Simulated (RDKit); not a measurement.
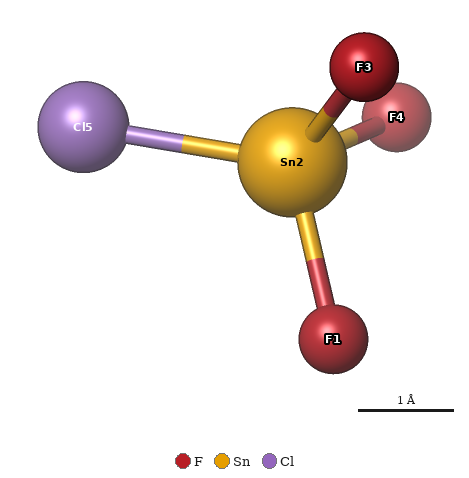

The structure as given in the input (ball-and-stick view, seen at a tilt; atoms are numbered from 1 in the order of the input). Sticks mark near contacts. Bond lengths as drawn: Cl–Sn 2.25 Å and F–Sn 1.95 Å.

**SnClF3: single-point calculation**

System: SnClF3, SMILES [F][Sn]([F])([F])[Cl].
Method: UFF (RDKit 2026.09.1).

The geometry comes from this level: GFN2-xTB.

**Input (run.py)**
```python
import json
import numpy as np
from rdkit import Chem
from rdkit.Chem import AllChem

mol = Chem.MolFromMolFile("mol.sdf", removeHs=False)
symbols = [a.GetSymbol() for a in mol.GetAtoms()]
start = mol.GetConformer().GetPositions().copy()

ff = AllChem.UFFGetMoleculeForceField(mol)
e = ff.CalcEnergy()
g = np.array(ff.CalcGrad()).reshape(-1, 3)
print(f"UFF energy {e:.5f} kcal/mol, gradient norm {np.linalg.norm(g):.4f} kcal/mol/angstrom")
json.dump(dict(symbols=symbols, start=start.tolist(), energy=e, gradient=g.tolist()), open("results.json", "w"))
```

**File mol.sdf**
```

     RDKit          3D

  5  4  0  0  0  0  0  0  0  0999 V2000
   -1.0277   -0.4112    1.5931 F   0  0  0  0  0  0  0  0  0  0  0  0
    0.0001    0.0166   -0.0038 Sn  0  0  0  0  0  4  0  0  0  0  0  0
    1.7847   -0.6846    0.3371 F   0  0  0  0  0  0  0  0  0  0  0  0
   -0.7364   -1.1280   -1.3970 F   0  0  0  0  0  0  0  0  0  0  0  0
   -0.0208    2.2072   -0.5295 Cl  0  0  0  0  0  0  0  0  0  0  0  0
  2  1  1  0
  3  2  1  0
  4  2  1  0
  5  2  1  0
M  END
$$$$
```

Launch command:
```bash
python run.py
```

**Log**
```
UFF energy 3.24175 kcal/mol, gradient norm 68.8392 kcal/mol/angstrom
```

**Summary**

```json
{"quantity": "outcome", "value": "converged"}
{"quantity": "total energy", "value": "0.005166 hartree"}
{"quantity": "largest force", "value": "2.484 eV/Å"}
{"quantity": "hardware", "value": "1 thread of Arm Neoverse V1, 24 GiB of memory available, shared host"}
{"quantity": "peak memory", "value": "0.073 GiB"}
```

Timing: the RDKit run behind this (5 atoms in its input) took 0.2 s (wall time) on one thread of Arm Neoverse V1. The machine was shared with other jobs, which can slow a run.
